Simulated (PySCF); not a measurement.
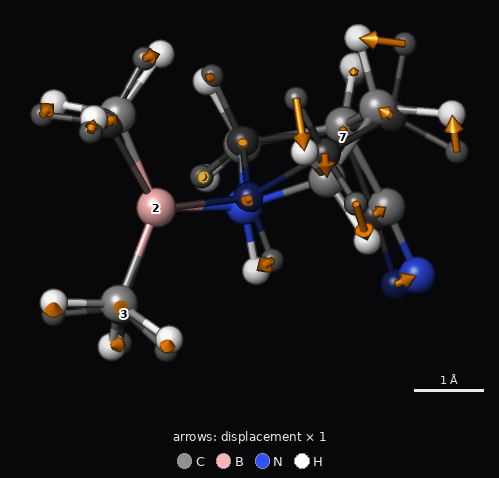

A relaxation of C$_{7}$H$_{14}$BN$_{2}$ (charge +1). The starting structure is drawn faded, the final one solid; orange arrows show the displacements, at their true length. The two geometries are superimposed by the best rigid fit.

A ball-and-stick model, seen at a tilt.

The start comes from GFN2-xTB.

All numbers below come from PySCF 2.14.0, density-fitted response routines, PBE0-D3(BJ)/def2-SVP geometry optimisation, gas phase. 

Question: What did the optimiser do to the structure, and how much energy did it gain?

Answer: The energy falls by 2.51 kcal/mol in 14 geometry steps. Largest force component: 1.9 eV/Å at the start, 0.018 eV/Å at the end. The largest moves after the best rigid fit, 0.83 Å, are those of H atoms. By element the largest moves are H 0.83 Å, C 0.38 Å, N 0.35 Å, B 0.03 Å. Near-neighbour distances that change, for instance: C–N 1.490 → 1.527 Å, C–N 1.484 → 1.500 Å, C–H 1.093 → 1.108 Å, C–N 1.141 → 1.157 Å. Among the angles between lasting bonds that change: B–N–C 116.4° → 110.7°, B–C–H 109.9° → 106.4°, C–N–C 103.9° → 106.6°. Among other motions, torsion angles change about C–C by about 30°, C–N by about 25°.

Cost: the PBE0-D3(BJ)/def2-SVP geometry optimisation behind this (24 atoms in its input) took 9.1 min of wall time on one thread (processor not recorded).
